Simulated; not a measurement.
## Nb2NF2 MXene under Ta2N(OH)2 MXene, AC: dipole of the cell against applied field, fitted and tested on a withheld row

System: Nb2NF2 MXene under Ta2N(OH)2 MXene, AC, 2 F, 2 Nb, 2 N, 2 H, 2 O and 2 Ta in the cell. Cell as run: a = 3.214, b = 3.214, c = 30.502 Å, angles 90.0, 90.0, 120.0°, 12 atoms. From the study “Stack of Nb2NF2 MXene under Ta2N(OH)2 MXene, shifted by two thirds of the diagonal in a perpendicular field”.

Method: plane-wave DFT, LDA, built-in PAW; response to a field along the normal, atoms held. The program's warnings: vacuum below Fermi, vacuum density over bound and xc potential rough in thin density. There is no gap over 0.03 eV, with or without the field. The first relaxation ran with spin and lost its moment, and the later runs have none; other magnetic states were not tried. Spin-orbit coupling is left out, which matters for the bands of elements this heavy.

Results; the value marked ? is withheld:

| applied field (V/Å) | dipole of the cell (e·Å) |
| --- | --- |
| -0.3 | -0.1902 |
| -0.1 | ? |
| 0 | 0.0324 |
| 0.1 | 0.1059 |
| 0.5 | 0.3976 |

Q: Choose a law, fit it, and give the withheld dipole of the cell (applied field = -0.1 V/Å).

**Law.** In a weak field the induced dipole is proportional to the field, so the points should lie on a straight line whose intercept is the permanent dipole. In symbols, p = c0 + c1 F, with dipole of the cell in e·Å.

**Fit.** Least squares on 4 rows: the means are 0.075 for F and 0.086425 for the value; the sums about the means are Sxx = 0.3275 and Sxy = 0.240522. So c1 = Sxy/Sxx = 0.73442 and c0 = 0.086425 − c1 × 0.075 = 0.031344.

```
applied field (V/Å)  computed       fit  computed − fit
               -0.3   -0.1902  -0.18898        -0.00122
                  0    0.0324   0.03134         0.00106
                0.1    0.1059   0.10479         0.00111
                0.5    0.3976   0.39855        -0.00095
```

The slope, 0.734 e Å²/V, is the response of the cell; times 14.40 eV Å it is a polarisability volume α of 10.6 Å³. Over the cell's area of 8.945 Å², 4πα/A = 14.9 Å, which in a slab model is d (1 − 1/ε).

**Prediction.** At applied field = -0.1 V/Å the law predicts -0.04210 e·Å. The computed value is -0.0414 e·Å, 0.00070 above the prediction. The row lies between fitted rows, so this is an interpolation. The miss is smaller than the rms residual of the fit, 0.00109.

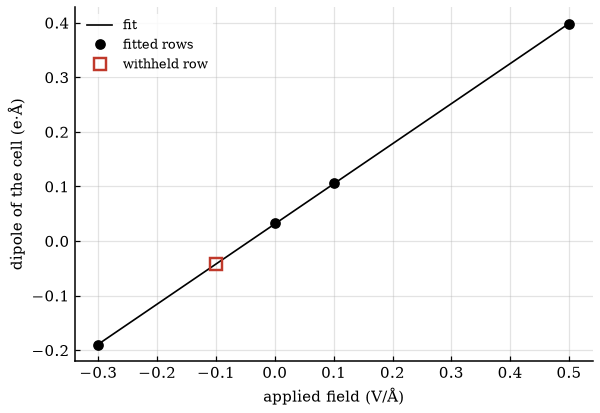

The rows, the fitted law and the withheld row.

Wall times in the study that this comes from, which may hold more runs than are used here (LDA, TaNbHNOF, 12 atoms, k-mesh 18×18×1, cutoff 420 eV), all on 4 threads of Intel Xeon Platinum 8375C at 2.90GHz (Ice Lake), shared host:

| run | runs | wall time |
| --- | --- | --- |
| SCF, bands and DOS | 2 | 66 to 82 s each |
| SCF and bands | 3 | 32 to 35 s each |

[Logs are printed without paths, hosts, clocks, repeated set-up lines and the standing remarks that a program may print on its own settings, such as how far it seeks lower states.]

[Hosts, paths, dates, database ids (printed as entryN), source tags and the programs' standing remarks are cut or masked in the printed files.]

[Maps of the electrostatic potential energy from the program leave out the sawtooth potential of an applied field or a dipole correction, so their vacuum need not be flat; planar profiles and work functions include it.]
